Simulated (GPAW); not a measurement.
**PH$_{3}$: convergence calculation**

The run: convergence calculation of PH$_{3}$. Method and program: r2SCAN/plane waves, RKS, scalar-relativistic datasets (GPAW 26.7.0).

The geometry comes from this level: PBE0-D4/def2-TZVP.

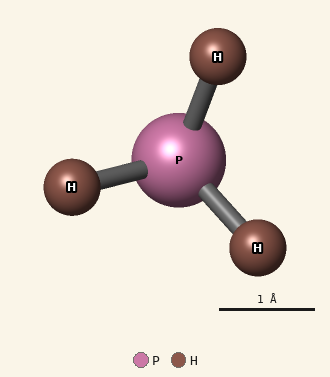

Fig. 1: The structure (ball-and-stick view, seen on its broad side). Bond lengths as drawn: H–P 1.42 Å.

Key numbers:

- outcome: converged
- hardware: 1 thread of Arm Neoverse N1, 24 GiB of memory available, shared host
- wall time: 91 s
- peak memory: 0.55 GiB

Input file (run.py):
```python
import numpy as np
from ase.io import read
from ase.units import Debye
from gpaw import GPAW, PW

molecule = read('mol.xyz')
molecule.center(vacuum=3.5)

energies, dipoles, levels = [], [], []
for ecut in [250, 300, 350, 400, 500, 600]:
    calculator = GPAW(mode=PW(ecut),
                      xc='MGGA_X_R2SCAN+MGGA_C_R2SCAN',
                      eigensolver='davidson',
                      mixer={'name': 'pulay', 'beta': 0.1, 'nmaxold': 5, 'weight': 1.0},
                      maxiter=100,
                      txt=None)
    molecule.calc = calculator
    energies.append(molecule.get_potential_energy())
    dipoles.append(np.linalg.norm(molecule.get_dipole_moment()) / Debye)
    levels.append(calculator.get_homo_lumo())
    print(f'ecut = {ecut}: E = {energies[-1]:.4f} eV, dipole = {dipoles[-1]:.3f} D, HOMO = {levels[-1][0]:.3f} eV, {calculator.get_number_of_iterations()} iterations')
```

File mol.xyz:
```
4

P      0.346000    -0.326500    -0.332800
H      0.630900    -0.034000     1.027000
H     -1.005500    -0.663000    -0.057200
H      0.028700     1.023500    -0.636900
```

Run as:
```bash
python3 -u run.py | tee run.out
```

Output:
```
ecut = 250: E = -18.7874 eV, dipole = 0.694 D, HOMO = -6.549 eV, 15 iterations
ecut = 300: E = -18.9721 eV, dipole = 0.681 D, HOMO = -6.557 eV, 15 iterations
ecut = 350: E = -19.0724 eV, dipole = 0.677 D, HOMO = -6.562 eV, 16 iterations
ecut = 400: E = -19.1245 eV, dipole = 0.672 D, HOMO = -6.564 eV, 15 iterations
ecut = 500: E = -19.1790 eV, dipole = 0.669 D, HOMO = -6.567 eV, 16 iterations
ecut = 600: E = -19.1944 eV, dipole = 0.669 D, HOMO = -6.568 eV, 16 iterations
```
